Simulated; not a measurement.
# CH6OSi: the cost of one run

Program: an electronic-structure code. Level of theory: RKS B3LYP-D4/6-31G*. These are calculated values, not measurements.

### 1 Starting point

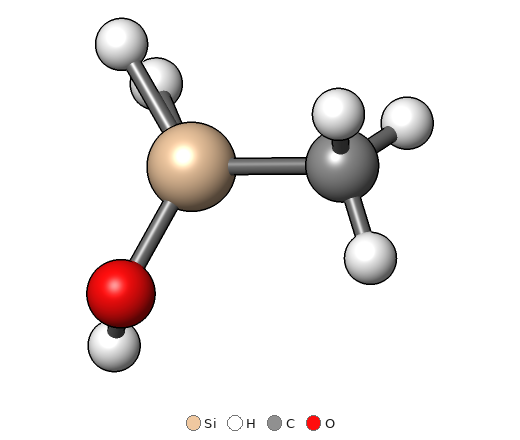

The starting structure, seen from a chosen angle (silicon light orange, hydrogen white, carbon grey, oxygen red).

As a file:

```xyz
9

Si    0.0000    0.0000    0.0000
H     0.9994    0.0000    1.3254
H     1.5827    0.0000    0.5009
C    -0.8808    1.5259   -0.6227
H    -1.9334    1.2723   -0.8671
H    -0.8624    2.3106    0.1622
H    -0.3704    1.9025   -1.5336
O    -0.7913   -1.3709   -0.5594
H    -1.2459   -1.8365    0.2129
```

### 2 A restrained relaxation towards end A

Springs on the bonds that form and break draw the guess towards this end; the thresholds are loose.

File input.yaml:

```yaml
crystal:
  periodic: [false, false, false]
  atoms:
    - { symbol: Si, position_ang: [0.0, 0.0, 0.0] }
    - { symbol: H, position_ang: [0.9994, 0.0, 1.3254] }
    - { symbol: H, position_ang: [1.5827, 0.0, 0.5009] }
    - { symbol: C, position_ang: [-0.8808, 1.5259, -0.6227] }
    - { symbol: H, position_ang: [-1.9334, 1.2723, -0.8671] }
    - { symbol: H, position_ang: [-0.8624, 2.3106, 0.1622] }
    - { symbol: H, position_ang: [-0.3704, 1.9025, -1.5336] }
    - { symbol: O, position_ang: [-0.7913, -1.3709, -0.5594] }
    - { symbol: H, position_ang: [-1.2459, -1.8365, 0.2129] }
basis:
  gaussian: { orbitals: "6-31G*" }
hamiltonian:
  xc: b3lyp
  dispersion: d4
relax:
  f_tol: 0.15
  max_steps: 25
  restrain:
    - { distance: [1, 2], at: 1.86, k: 30.0 }
    - { distance: [0, 1], at: 1.46, k: 30.0 }
    - { distance: [0, 2], at: 1.46, k: 30.0 }
output:
  orbitals: {}
```

The run is started by

```bash
$ dft run input.yaml --threads 1 --pin off --max-ram 2048MiB --backend cpu --events-out ev --progress --plain --runs-dir out
```

Q: Estimate wall time and peak memory on 1 thread of AMD EPYC 7R43 (Zen 3), shared host.

About 26 s, with a peak of 0.15 GiB.
